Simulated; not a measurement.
# SrZrO3 (model cell, started as cubic perovskite with Zr in the octahedra): a soft mode frozen in

Aim: this structure of SrZrO3 (model cell, started as cubic perovskite with Zr in the octahedra) is to be tested for unstable modes, and one is followed downhill.

Method: DFT LDA, scalar-relativistic, plane waves, PAW; PAW set soft_1.

The structure was built from a prototype and need not be the compound's stable phase.

## (1) The starting structure

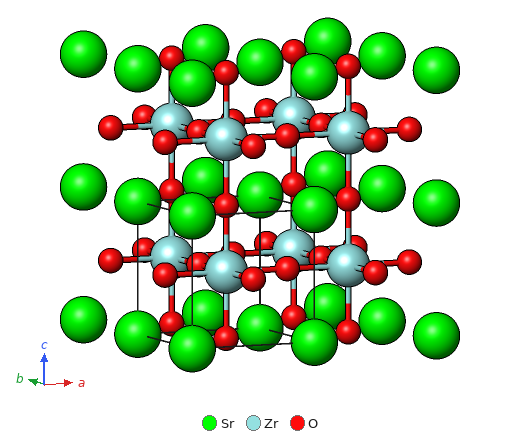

The starting structure, seen slightly off an axis (strontium green, zirconium light teal, oxygen red). 2×2×2 cells are drawn. Some periodic images of atoms are drawn too.

## (2) Phonons on a q mesh

The cell comes from relaxations at this level that are not shown. Stability and thermal properties need the whole zone. Linear response on a 4×4×4 q mesh gives force constants as far as a supercell of that size would, and the tensors from the zone-centre run are typed in so that the long-range dipole term is interpolated apart.

input.yaml reads:

```yaml
crystal:
  lattice:
    - [4.0956561794, 0.0, 0.0]
    - [0.0, 4.0956561794, 0.0]
    - [0.0, 0.0, 4.0956561794]
  atoms:
    - { symbol: Sr, position: [0.0, 0.0, 0.0] }
    - { symbol: Zr, position: [0.5, 0.5, 0.5] }
    - { symbol: O, position: [0.5, 0.5, 0.0] }
    - { symbol: O, position: [0.5, 0.0, 0.5] }
    - { symbol: O, position: [0.0, 0.5, 0.5] }
kpoints:
  mp_grid: { grid: [8, 8, 8] }
hamiltonian:
  xc: lda
  pseudopotentials: { kind: paw, paw: { folder: soft_1 }, xc_functional: pbe }
scf:
  occupations: { method: fixed }
output:
  eigenvalues: true
phonons:
  method: dfpt
  qmesh: [4, 4, 4]
  temperatures: { t_max: 1000, t_step: 50 }
  qpath:
    path:
      - [[0.0, 0.0, 0.0], [0.0, 0.5, 0.0], [0.5, 0.5, 0.0], [0.0, 0.0, 0.0], [0.5, 0.5, 0.5], [0.0, 0.5, 0.0]]
      - [[0.5, 0.5, 0.5], [0.5, 0.5, 0.0]]
    npoints: 10
  non_analytic_term:
    high_frequency_dielectric_tensor: [[4.6136, 0.0, 0.0], [0.0, 4.6136, 0.0], [0.0, 0.0, 4.6136]]
    born_effective_charges:
      - { species: Sr, tensor: [[2.5732, 0.0, 0.0], [0.0, 2.5732, 0.0], [0.0, 0.0, 2.5732]] }
      - { species: Zr, tensor: [[5.9955, 0.0, 0.0], [0.0, 5.9955, 0.0], [0.0, 0.0, 5.9955]] }
      - { species: O, tensor: [[-1.8704, 0.0, 0.0], [0.0, -1.8704, 0.0], [0.0, 0.0, -4.8279]] }
      - { species: O, tensor: [[-1.8704, 0.0, 0.0], [0.0, -4.8279, 0.0], [0.0, 0.0, -1.8704]] }
      - { species: O, tensor: [[-4.8279, 0.0, 0.0], [0.0, -1.8704, 0.0], [0.0, 0.0, -1.8704]] }
    source: "zone-centre run at this cell"
```

Started as:

```console
> dft run input.yaml --threads 4 --pin off --max-ram 16384MiB --backend cpu --events-out ev --progress --plain --runs-dir out
```

Numbers of over 12 decimals in the logs are rounded to 6 here.

What it wrote:

```text
Engine: dft, x86_64-unknown-linux-gnu
Pseudopotentials: kind: paw
Pseudopotential: Sr, paw, valence charge 10, recommended cutoff 420 eV (normal), soft_1/Sr.paw
Pseudopotential: Zr, paw, valence charge 12, recommended cutoff 420 eV (normal), soft_1/Zr.paw
Pseudopotential: O, paw, valence charge 6, recommended cutoff 420 eV (normal), soft_1/O.paw
Functional definition: SPW92
  exchange = slater_x
  correlation = pw_c
Crystal: 5 atoms, lattice volume = 68.702 Å³
Basis set: ecut = 420 eV, 1357 PW (Γ), exchange–correlation on 60×60×60 points (8 copies of the dense FFT grid, shifted against one another)
Bands: 25, of which v1, the nominal top of the filled ones, is band 20 counted from 1 (19 counted from 0)
Symmetry: 48 space group operations
k-points: 35 of 512
Non-local potential: Sr, projectors of the file, l = 0: 3, l = 1: 2, l = 2: 2
Non-local potential: Zr, projectors of the file, l = 0: 3, l = 1: 2, l = 2: 2, l = 3: 1
Non-local potential: O, projectors of the file, l = 0: 2, l = 1: 2, l = 2: 1
PAW form: soft (Blöchl's): semilocal exchange-correlation on the pseudo side does not see the compensation charge
PAW frozen core: Sr, regenerated for the run's functional, and the local potential with it (the file was generated under x = pbe(κ = 0.804, μ = 0.219515), c = pbe(β = 0.066725))
PAW frozen core: Zr, regenerated for the run's functional, and the local potential with it (the file was generated under x = pbe(κ = 0.804, μ = 0.219515), c = pbe(β = 0.066725))
PAW frozen core: O, regenerated for the run's functional, and the local potential with it (the file was generated under x = pbe(κ = 0.804, μ = 0.219515), c = pbe(β = 0.066725))
PAW one-centre angular grid: Sr, 110 points (default); XC on 64 Gauss nodes
PAW one-centre angular grid: Zr, 590 points (default); XC on 64 Gauss nodes
PAW one-centre angular grid: O, 110 points (default); XC on 64 Gauss nodes
Initial density: superposition of atomic densities (chi_scale 0.1, normalization cell, long waves kept (reshape's long-wave potential 0.00 eV rms))
Initial wavefunctions: pseudopotential atomic-orbital guess
Functional: x = slater, c = lda
SCF iter   1: F=—  HF=-9197.177080 eV  |F-HF|=—  |Δ(HF+E_count)|=         —  Δρ=5.65e-2  dr2=1.50e0  ethr=3.10e-3  ⟨swp⟩=5.5  Hψ=4085  notcnv=0  defer=76
preconditioner: auto → Resta (q_TF=auto, 2.493 Å⁻¹)  ε∞=3.7  [insulator: Δε(μ)=2.746 eV  Ē_g=16.310 eV  n_scr=18 (ndim 8)  ℏωp=26.9 eV  f_vac=0.000  ε∞_Penn≈3.7]
SCF iter   2: F=—  HF=-9196.918664 eV  |F-HF|=—  |Δ(HF+E_count)|=   2.58e-1  Δρ=2.56e-2  dr2=4.00e-1  ethr=3.10e-3  ⟨swp⟩=2.9  Hψ=1827  notcnv=0  defer=76
SCF iter   3: F=—  HF=-9196.871099 eV  |F-HF|=—  |Δ(HF+E_count)|=   4.76e-2  Δρ=1.40e-2  dr2=8.63e-2  ethr=9.99e-4  ⟨swp⟩=2.3  Hψ=1480  notcnv=0  defer=90
SCF iter   4: F=—  HF=-9196.856936 eV  |F-HF|=—  |Δ(HF+E_count)|=   1.42e-2  Δρ=2.84e-3  dr2=3.36e-3  ethr=2.16e-4  ⟨swp⟩=2.5  Hψ=1506  notcnv=0  defer=92
SCF iter   5: F=—  HF=-9196.857585 eV  |F-HF|=—  |Δ(HF+E_count)|=   6.49e-4  Δρ=2.73e-4  dr2=3.98e-5  ethr=8.39e-6  ⟨swp⟩=2.0  Hψ=1591  notcnv=0  defer=97
SCF iter   6: F=—  HF=-9196.857603 eV  |F-HF|=—  |Δ(HF+E_count)|=   1.80e-5  Δρ=7.36e-5  dr2=3.73e-6  ethr=9.96e-8  ⟨swp⟩=2.1  Hψ=1446  notcnv=0  defer=89
SCF iter   7: F=—  HF=-9196.857612 eV  |F-HF|=—  |Δ(HF+E_count)|=   8.26e-6  Δρ=1.40e-5  dr2=1.70e-7  ethr=9.32e-9  ⟨swp⟩=2.1  Hψ=1148  notcnv=0  defer=83
SCF iter   8: F=—  HF=-9196.857612 eV  |F-HF|=—  |Δ(HF+E_count)|=   8.15e-9  Δρ=2.43e-6  dr2=3.95e-9  ethr=4.25e-10  ⟨swp⟩=2.2  Hψ=1275  notcnv=0  defer=83
SCF iter   9: F=—  HF=-9196.857612 eV  |F-HF|=—  |Δ(HF+E_count)|=  1.86e-10  Δρ=3.80e-7  dr2=5.63e-11  ethr=9.88e-12  ⟨swp⟩=2.1  Hψ=1489  notcnv=0  defer=83
SCF iter  10: F=-9196.857612 eV  HF=-9196.857612 eV  |F-HF|=3.64e-12  |Δ(HF+E_count)|=  1.82e-11  Δρ=3.92e-8  dr2=8.64e-13  ethr=1.00e-12  ⟨swp⟩=15.2  Hψ=6272  notcnv=0
SCF 1 converged in 10 iterations: F = -9196.857612 eV  dr2 = 8.64e-13
  greatest PAW one-centre occupation: 0.995 electrons in one spin orbital (limit 2), on the Zr atom at site 1 (counted from 0), in its partial waves of l = 0
NSCF: frozen V_eff on 35 k-points
NSCF: frozen V_eff on 125 k-points
DFPT response loops at q = (0, 0, 0) (fractional): preconditioner auto → none (the input reference at scf.mixing.eps_inf says where Resta's filter doesn't serve); β = 0.50; Broyden in place of MSR1
NSCF: frozen V_eff on 400 k-points
DFPT response loops at q = (0, 0, 0.25) (fractional): preconditioner auto → Resta (q_TF=auto, 2.493 Å⁻¹)  ε∞=4.2 (no band partly filled); β = 1.00, the filter's whole step (`scf.mixing.beta` (0.50) is not read by the response loops at its default; to damp them type it under 1.00, their step now; it binds the ground state too); Broyden in place of MSR1
NSCF: frozen V_eff on 250 k-points
DFPT response loops at q = (0, 0, -0.5) (fractional): mixed as the last ones told, above
NSCF: frozen V_eff on 640 k-points
DFPT response loops at q = (0, 0.25, 0.25) (fractional): mixed as the last ones told, above
NSCF: frozen V_eff on 400 k-points
DFPT response loops at q = (0, 0.25, -0.5) (fractional): mixed as the last ones told, above
NSCF: frozen V_eff on 250 k-points
DFPT response loops at q = (0, -0.5, -0.5) (fractional): mixed as the last ones told, above
NSCF: frozen V_eff on 1024 k-points
DFPT response loops at q = (0.25, 0.25, 0.25) (fractional): preconditioner auto → none (the input reference at scf.mixing.eps_inf says where Resta's filter doesn't serve); β = 0.50; Broyden in place of MSR1
NSCF: frozen V_eff on 640 k-points
DFPT response loops at q = (0.25, 0.25, -0.5) (fractional): preconditioner auto → Resta (q_TF=auto, 2.493 Å⁻¹)  ε∞=4.2 (no band partly filled); β = 1.00, the filter's whole step (`scf.mixing.beta` (0.50) is not read by the response loops at its default; to damp them type it under 1.00, their step now; it binds the ground state too); Broyden in place of MSR1
NSCF: frozen V_eff on 400 k-points
DFPT response loops at q = (0.25, -0.5, -0.5) (fractional): mixed as the last ones told, above
NSCF: frozen V_eff on 250 k-points
DFPT response loops at q = (-0.5, -0.5, -0.5) (fractional): preconditioner auto → none (the input reference at scf.mixing.eps_inf says where Resta's filter doesn't serve); β = 0.50; Broyden in place of MSR1
SCF converged after 10 iterations
Free energy (F): -9196.857612 eV
Harris-Foulkes:  -9196.857612 eV  (|F-HF|=3.64e-12)
Internal energy: -9196.857612 eV  (E = F + TS)
E sigma→0 (E₀):  -9196.857612 eV
Fermi energy:    9.115128 eV
--- Per-component energies (eV) ---
  E_band       = -163.403113
  E_kinetic    = 1057.759765
  E_local      = -2245.298512  (includes V_loc(G=0)·N_el)
  E_nonlocal   = 476.047066
  E_hartree    = 718.547603
  E_xc         = -541.985068
  E_vxc        = -614.340686  (∫ρ·V_xc dr)
  E_paw        = -5906.176364  (= ΣΔE_a)
  E_vpaw       = -274.668264  (= ΣTr[D̂ρ^β])
  E_aug_tail   = 0.002331  (compensation charges beyond the density's cutoff)
  E_ewald      = -2756.709732
  E_core_change = 0.955299  (= ΣΔE_core)
  E_smearing   = -0.000000  (= −TS)
  E_closure    = 0.000000  (closes the sum)
  Σ components = -9196.857612   (vs F -9196.857612, Δ=0.00e0)
--- Band table (eV; the first three rows and the last of 35) ---
  k-point 0: bands = [... 16 lower, 8.0471, 8.8935, 8.8935, 8.8935, 12.4444, 12.4444, 12.4444, 13.7462, ... 1 higher]
  k-point 1: bands = [... 16 lower, 7.9294, 8.3630, 8.8547, 8.8547, 12.5036, 12.8305, 12.8305, 14.0813, ... 1 higher]
  k-point 2: bands = [... 16 lower, 7.5511, 7.6705, 8.8007, 8.8007, 12.6594, 13.7390, 13.7390, 14.6915, ... 1 higher]
  k-point 34: bands = [... 16 lower, 5.5662, 9.1151, 9.1151, 9.1151, 15.2975, 15.2975, 15.2975, 16.6864, ... 1 higher]
--- Phonons (Γ-DFPT): 4 representative perturbations + reference (Σ response iterations 12) ---
  ASR residual: 5.887e-5 → 0.000e0 eV/Å²; symmetrization residual: 1.669e-6 eV/Å²
  ASR residual per site (eV/Å²): 5.89e-5 2.29e-5 9.25e-6 9.25e-6 9.25e-6
  Γ frequencies (cm⁻¹): -95.58 -95.58 -95.58 0.00 0.00 0.00 54.28 54.28 54.28 192.11 192.11 192.11 593.34 593.34 593.34
--- Phonons (arbitrary-q DFPT): 10 irreducible q on the 4×4×4 mesh ---
  q = [0.0000, 0.0000, 0.0000] (star 1, of the zone-centre solve; hermiticity 1.83e-7, symmetrization 8.20e-14): -95.58 -95.58 -95.58 -0.00 -0.00 0.00 54.28 54.28 54.28 192.11 192.11 192.11 593.34 593.34 593.34
  q = [0.0000, 0.0000, 0.2500] (star 6, 9 solved perturbations in 1560 linear systems a pass and spin channel, the states on 200 of 512 k-point pairs; hermiticity 1.54e-7, symmetrization 6.78e-14): -64.30 -64.30 38.07 38.07 102.81 115.30 137.30 137.30 176.99 196.32 196.32 373.67 590.08 590.08 797.67
  q = [0.0000, 0.0000, -0.5000] (star 3, 9 solved perturbations in 975 linear systems a pass and spin channel, the states on 125 of 512 k-point pairs; hermiticity 1.55e-7, symmetrization 3.34e-14): 26.72 26.72 38.48 38.48 131.72 140.91 159.03 159.03 214.84 222.77 222.77 410.76 586.52 586.52 805.10
  q = [0.0000, 0.2500, 0.2500] (star 12, 9 solved perturbations in 2460 linear systems a pass and spin channel, the states on 320 of 512 k-point pairs; hermiticity 1.27e-7, symmetrization 7.90e-15): -104.72 -60.57 -18.86 68.79 108.37 137.99 160.70 166.25 197.46 244.67 286.05 374.84 586.90 623.86 818.51
  q = [0.0000, 0.2500, -0.5000] (star 12, 15 solved perturbations on 200 of 512 k-point pairs; hermiticity 1.38e-7, symmetrization 2.24e-14): -122.84 -31.76 -22.43 46.31 121.59 149.88 182.68 184.27 222.45 290.62 310.14 399.41 583.43 629.06 829.48
  q = [0.0000, -0.5000, -0.5000] (star 3, 9 solved perturbations in 975 linear systems a pass and spin channel, the states on 125 of 512 k-point pairs; hermiticity 9.09e-8, symmetrization 1.57e-14): -182.87 -65.96 -65.96 59.68 136.69 179.82 179.82 222.18 222.18 361.70 361.70 373.75 580.07 642.87 847.32
  q = [0.2500, 0.2500, 0.2500] (star 8, 4 solved perturbations in 1376 linear systems a pass and spin channel, the states on 512 of 512 k-point pairs; hermiticity 1.36e-7, symmetrization 5.84e-14): -118.02 -89.47 -89.47 49.01 49.01 74.02 229.97 237.53 237.53 294.58 294.58 372.02 619.52 619.52 837.26
  q = [0.2500, 0.2500, -0.5000] (star 12, 9 solved perturbations in 2460 linear systems a pass and spin channel, the states on 320 of 512 k-point pairs; hermiticity 1.28e-7, symmetrization 4.56e-14): -140.72 -105.90 -90.03 42.47 43.28 75.39 231.75 249.43 298.73 312.01 314.64 388.22 615.13 629.30 848.85
  q = [0.2500, -0.5000, -0.5000] (star 6, 9 solved perturbations in 1560 linear systems a pass and spin channel, the states on 200 of 512 k-point pairs; hermiticity 1.34e-7, symmetrization 1.50e-14): -188.74 -128.02 -128.02 54.90 54.90 59.07 247.14 297.18 297.18 356.89 356.89 363.31 616.43 637.58 863.31
  q = [-0.5000, -0.5000, -0.5000] (star 1, 4 solved perturbations in 350 linear systems a pass and spin channel, the states on 125 of 512 k-point pairs; hermiticity 2.43e-9, symmetrization 9.85e-14): -194.57 -194.57 -194.57 54.37 54.37 54.37 325.96 325.96 325.96 352.47 352.47 352.47 632.18 632.18 876.05
  sum rule: each row above includes the acoustic sum rule's correction from the zone centre's row sums; it moved no ω² by more than (0.43 cm⁻¹)²
  mesh force constants: q→R imaginary residual 1.29e-18; ASR residual 5.887e-5 → 0.000e0 eV/Å²; symmetrization residual 1.776e-14 eV/Å²
  interpolated dispersion: 63 rows × 15 modes
  density of states and harmonic sums: on the 16×16×16 q-mesh, interpolated from the force constants of a 4×4×4 supercell (with the dipole–dipole term of supplied tensors)
  largest difference from the sums on the solved wave vectors: F 4.87e-2 eV, S 6.63e-5 and C_V 1.78e-5 eV/K
  zero-point energy: 0.242331 eV/cell   skipped modes (ω ≤ 0): 425, of them read as no rigid motion or as one in doubt: 422 (2.608e0 modes/cell left out, lowest -194.57 cm⁻¹)   left out of the sums: 1.74e-1 of the cell's modes: C_V's classical limit lies that fraction below 3 k_B per atom; for a crystal, a wire or a layer, F and S can be off by more, and a phonons.interpolated_qmesh denser along its periods is the remedy for the sampling
```

The job ended after 4.6 min (4 threads of Intel Xeon 6975P-C (Granite Rapids), shared host; peak memory 2.2 GiB; 18 min of CPU time).

This step gave:

```
gap on the k-mesh                                       : 3.329 eV
volume per atom                                         : 13.74 Å³
sum-rule residual before enforcement                    : 5.89e-5 eV/Å²
lowest frequency on the path                            : -194.6 cm⁻¹
point group                                             : m-3m
highest frequency on the path or at a solved wavevector : 876.0 cm⁻¹
highest optical mode at the zone centre (no LO-TO term) : 593.3 cm⁻¹
lowest optical zone-centre mode                         : -95.58 cm⁻¹
lowest mode on the q mesh (acoustic modes at Γ apart)   : -194.6 cm⁻¹
```

Frequencies (cm⁻¹) solved at each irreducible wavevector; negative means imaginary. Frequencies by wavevector, by row:

```tsv
q in reciprocal lattice units	star	mode 1	mode 2	mode 3	mode 4	mode 13	mode 14	mode 15
0 0 0	1	-95.6	-95.6	-95.6	0	593.3	593.3	593.3
0 0 0.25	6	-64.3	-64.3	38.1	38.1	590.1	590.1	797.7
0 0 -0.5	3	26.7	26.7	38.5	38.5	586.5	586.5	805.1
0 0.25 0.25	12	-104.7	-60.6	-18.9	68.8	586.9	623.9	818.5
0 0.25 -0.5	12	-122.8	-31.8	-22.4	46.3	583.4	629.1	829.5
0 -0.5 -0.5	3	-182.9	-66	-66	59.7	580.1	642.9	847.3
0.25 0.25 0.25	8	-118	-89.5	-89.5	49	619.5	619.5	837.3
0.25 0.25 -0.5	12	-140.7	-105.9	-90	42.5	615.1	629.3	848.9
0.25 -0.5 -0.5	6	-188.7	-128	-128	54.9	616.4	637.6	863.3
-0.5 -0.5 -0.5	1	-194.6	-194.6	-194.6	54.4	632.2	632.2	876
```

Interpolated from a 4×4×4 q mesh, with the LO-TO term (at Γ the limit along the path; where Γ stands inside the path, tables give the limit on arrival). Phonon branches along the path, in cm⁻¹:

```tsv
point	branch 1	branch 2	branch 3	branch 4	branch 12	branch 13	branch 14	branch 15
Γ	-96	-96	0	0	340	593	593	785
X	27	27	38	38	411	586	586	805
M	-183	-66	-66	60	374	580	643	847
Γ	-96	-96	0	0	340	593	593	785
R	-195	-195	-195	54	352	632	632	876
X	27	27	38	38	411	586	586	805
jump to R	-195	-195	-195	54	352	632	632	876
M	-183	-66	-66	60	374	580	643	847
```

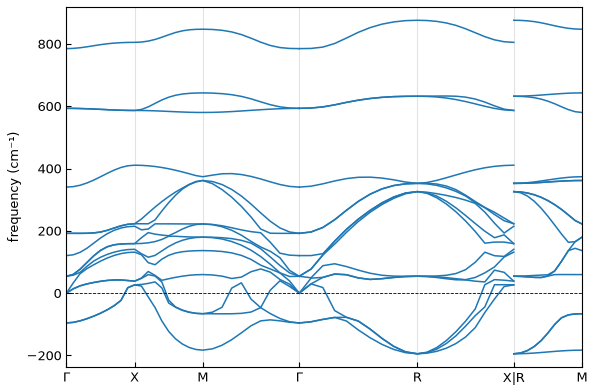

Phonon branches along the path.

Symmetry leaves 10 wavevectors to solve. The lowest mode among them, the acoustic zeros apart, lies at q = (-0.5, -0.5, -0.5) and is imaginary, 194.6i cm⁻¹, so the energy falls along it.

## (3) The mode frozen in, largest atomic shift 0 Å

The mode followed lies at q = (-0.5, -0.5, -0.5) with frequency 194.6i cm⁻¹ and is 3-fold degenerate, the softest among the wavevectors solved. At small amplitude the distorted cell has space group no. 140 by a symmetry search on the positions. The undistorted cell that holds it gives the zero of energy on the same k mesh.

System of this step: SrZrO3 (model cell, started as cubic perovskite with Zr in the octahedra). It takes space group Pm-3m (No. 221, cubic). The conventional cell has a = 4.096 Å, b = 4.096 Å, c = 4.096 Å, α = 90.00°, β = 90.00°, γ = 90.00°. Nearest to Sr lie 12 O at 2.90 Å. Nearest to Zr lie 6 O at 2.05 Å. Nearest to O lie 2 Zr at 2.05 Å and 4 Sr at 2.90 Å. Farther neighbours and most contacts between anions are not listed.

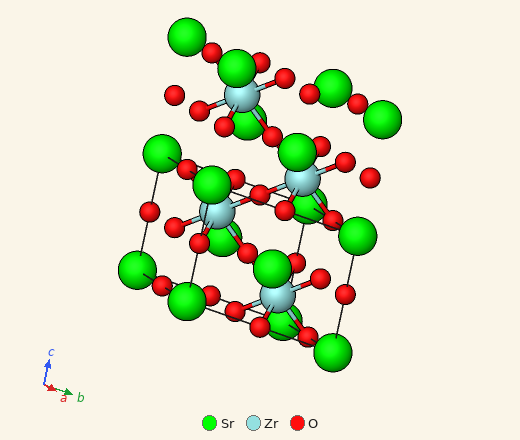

The cell of this step (strontium green, zirconium light teal, oxygen red). 1×1×2 cells are drawn. Some periodic images of atoms are drawn too.

input.yaml reads:

```yaml
crystal:
  lattice:
    - [4.0956561794, 4.0956561794, 0.0]
    - [4.0956561794, 0.0, 4.0956561794]
    - [4.0956561794, 0.0, -4.0956561794]
  atoms:
    - { symbol: Sr, position: [0.0, 0.0, 0.0] }
    - { symbol: Sr, position: [0.0, 0.5, 0.5] }
    - { symbol: Zr, position: [0.5, 0.25, 0.75] }
    - { symbol: Zr, position: [0.5, 0.75, 0.25] }
    - { symbol: O, position: [0.5, 0.0, 0.0] }
    - { symbol: O, position: [0.5, 0.5, 0.5] }
    - { symbol: O, position: [0.0, 0.5, 0.0] }
    - { symbol: O, position: [0.0, 0.0, 0.5] }
    - { symbol: O, position: [0.5, 0.0, 0.5] }
    - { symbol: O, position: [0.5, 0.5, 0.0] }
kpoints:
  mp_grid: { grid: [6, 6, 6] }
hamiltonian:
  xc: lda
  pseudopotentials: { kind: paw, paw: { folder: soft_1 }, xc_functional: pbe }
scf:
  occupations: { method: gaussian, width: 0.02 }
output:
  forces: true
  stress: true
  eigenvalues: true
```

What it wrote:

```text
[...]
Crystal: 10 atoms, lattice volume = 137.404 Å³
Basis set: ecut = 420 eV, 2733 PW (Γ)
Bands: 50, of which v1, the nominal top of the filled ones, is band 40 counted from 1 (39 counted from 0)
Symmetry: 96 space group operations
[...]
k-points: 16 of 216
[...]
k-point 0: bands = [... 36 lower, 8.8934, 9.1151, 9.1151, 9.1151, 12.4444, 12.4444, 12.4444, 13.7462, ... 5 higher]
  k-point 1: bands = [... 36 lower, 8.6374, 8.9415, 8.9415, 9.0351, 12.7759, 12.8070, 12.8070, 14.1891, ... 5 higher]
  k-point 2: bands = [... 36 lower, 8.2917, 8.5682, 8.5682, 8.8235, 13.5376, 13.5376, 13.6301, 15.0579, ... 5 higher]
  k-point 15: bands = [... 36 lower, 8.1456, 8.5280, 8.6494, 8.8343, 13.5091, 14.6359, 15.1292, 15.1858, ... 5 higher]
[key lines of the parts left out:]
SCF converged after 8 iterations
Free energy (F): -18393.715314 eV
Fermi energy:    10.779764 eV
P = ⅓ Tr σ = -0.0029 GPa (-0.029 kbar)
```

Elapsed: 1 s, on 4 threads; peak memory 0.55 GiB; 3.5 s of CPU time.

This step gave:

| Item | Value |
| --- | --- |
| pressure | -0.002924 GPa |
| energy from the undistorted cell | 0 meV/atom |

At this level the gap is 3.33 eV on the k-mesh of the self-consistent run, which can miss the band edges.

[end of part 1 of 3]

[Logs are printed without paths, hosts, clocks, repeated set-up lines and the standing remarks that a program may print on its own settings, such as how far it seeks lower states.]

[Hosts, paths, dates, database ids (printed as entryN), source tags and the programs' standing remarks are cut or masked in the printed files.]
